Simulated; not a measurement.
## Electronic structure of Cl3FGe···NH3 in real space

Input

```
crystal:
  periodic: [false, false, false]
  atoms:
    - { symbol: Ge, position_ang: [-0.031562, -0.10776, 0.034331] }
    - { symbol: Cl, position_ang: [-0.282184, -0.412308, 2.198796] }
    - { symbol: Cl, position_ang: [1.974394, -0.380538, -0.701583] }
    - { symbol: Cl, position_ang: [-1.110955, 1.566007, -0.785399] }
    - { symbol: F, position_ang: [-0.879533, -1.479097, -0.625915] }
    - { symbol: "N", position_ang: [1.470611, 2.323424, 1.270569] }
    - { symbol: H, position_ang: [2.174228, 1.708213, 0.854757] }
    - { symbol: H, position_ang: [0.833658, 2.684219, 0.556645] }
    - { symbol: H, position_ang: [0.947444, 1.83684, 2.023301] }
basis:
  gaussian: { orbitals: def2-SVP }
hamiltonian:
  xc: pbe
  dispersion: d4
relax:
  f_tol: 0.03
  max_steps: 50
output:
  orbitals: {}
```

Command:

```sh
dft run input.yaml --threads 4 --pin off --max-ram 5120MiB --backend cpu --events-out ev --progress --plain --runs-dir out
```

The fields are those of the run's last geometry, not of the input's.

Theory: RKS PBE-D4/def2-SVP.

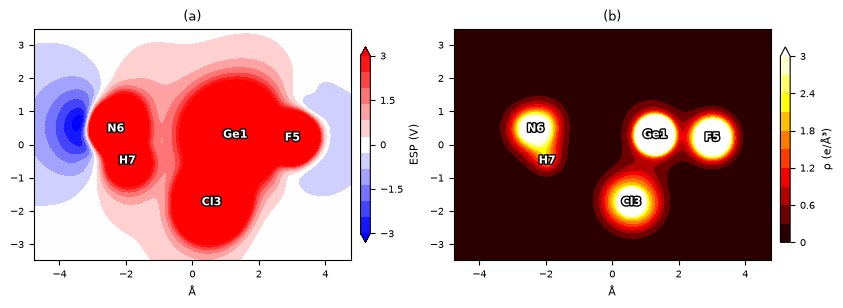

Figure 1. (a) molecular electrostatic potential; (b) electron density on the plane of atoms Cl3, Ge1 and F5.

### Describe what can be read from this map.

The plane passes through Ge, Cl, F, N and H nuclei.
Ge1···N6 (3.60 Å): the density falls to about 0.04 e/Å³ on the way: a weak contact between the two molecules.
Ge–F (1.74 Å): the density is about 0.93 e/Å³ at the midpoint.
Ge–Cl (2.14 Å): ρ is about 0.75 e/Å³ halfway.
N–H (1.03 Å): the density is about 2.7 e/Å³ at the midpoint.
Outside the dense part of the complex the potential is most negative (−3.3 V) near N6.

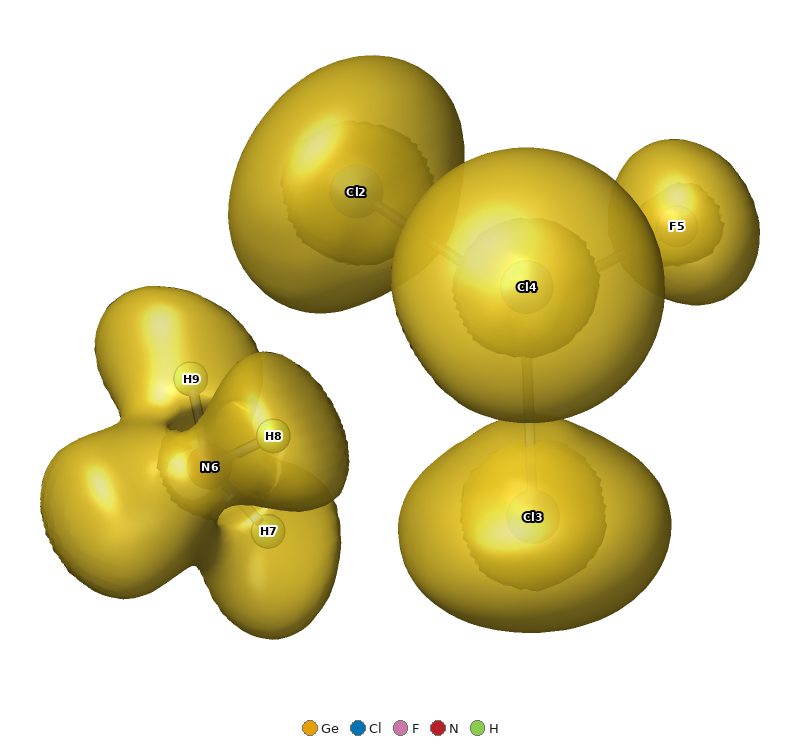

Figure 2. Isosurface of the electron localisation function at 0.75 (yellow), seen at an oblique angle. Core shells and regions of very low density are left out.

### Where are the electrons localised?

The surface consists of three regions wrapped around Cl (the valence shell of each), one region wrapped around F (its valence shell) and one joined region spread over several atoms (H, N), in which their bonds and any lone pairs are merged. Along the contacts the grid gives the following. Ge1···N6 (3.60 Å): the ELF dips to about 0.05 between them; a non-bonded, intermolecular contact. Ge–F (1.74 Å): the ELF peaks at about 0.80 in the valence shell of F, 0.5 Å from its nucleus, and is about 0.25 at the midpoint.

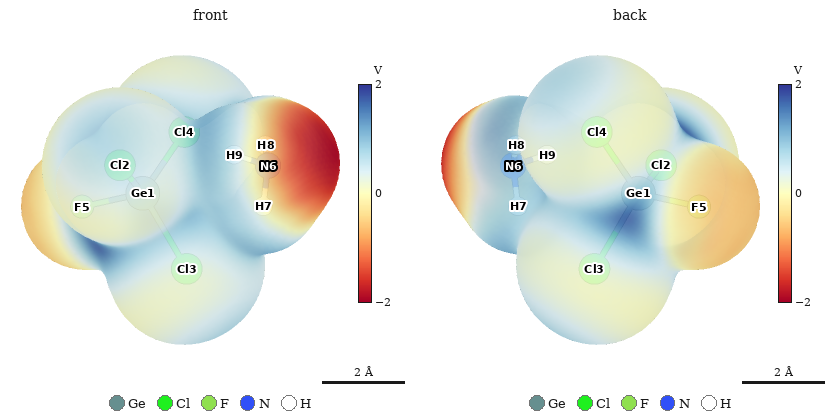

Figure 3. The electrostatic potential painted on the density surface at 0.002 e/bohr³, seen from the front and from behind; red is negative and blue positive.

### Where is the surface potential most negative and most positive?

The most negative region (about −1.9 V) lies over N6, the most positive (about +1.6 V) over Ge1. Cl2 shows a σ-hole: about +0.7 V at the tip opposite its bond, against about +0.3 V on its flanks. Cl3 shows a σ-hole: about +0.7 V at the tip opposite its bond, against about +0.3 V on its flanks. Cl4 shows a σ-hole: about +0.7 V at the tip opposite its bond, against about +0.3 V on its flanks. N6 is a likely acceptor of a hydrogen bond.

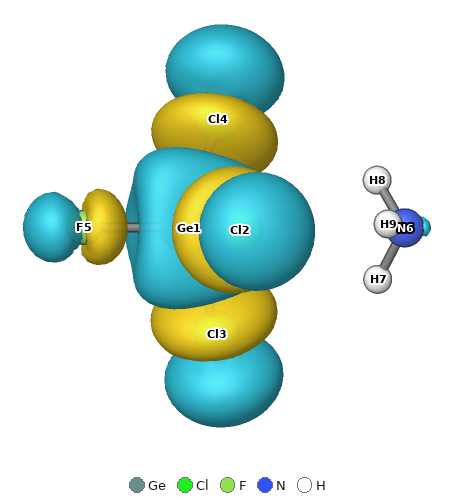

Figure 4. The LUMO at ±0.08 Å⁻³ᐟ² (yellow and cyan are the two phases), seen across its widest extent.

### Where does this orbital lie, and at what energy?

By Hirshfeld shares it lies mainly on Ge1 (about 30 %), Cl2 (about 20 %), Cl3 (about 20 %), Cl4 (about 20 %) and F5 (about 5 %). Its energy is −3.52 eV.

The PBE-D4/def2-SVP relaxation behind this (9 atoms in its input) took 11 s on 4 threads of Arm Neoverse V2, with a peak memory of 0.21 GiB. The host was shared with other jobs. The program was a development build.
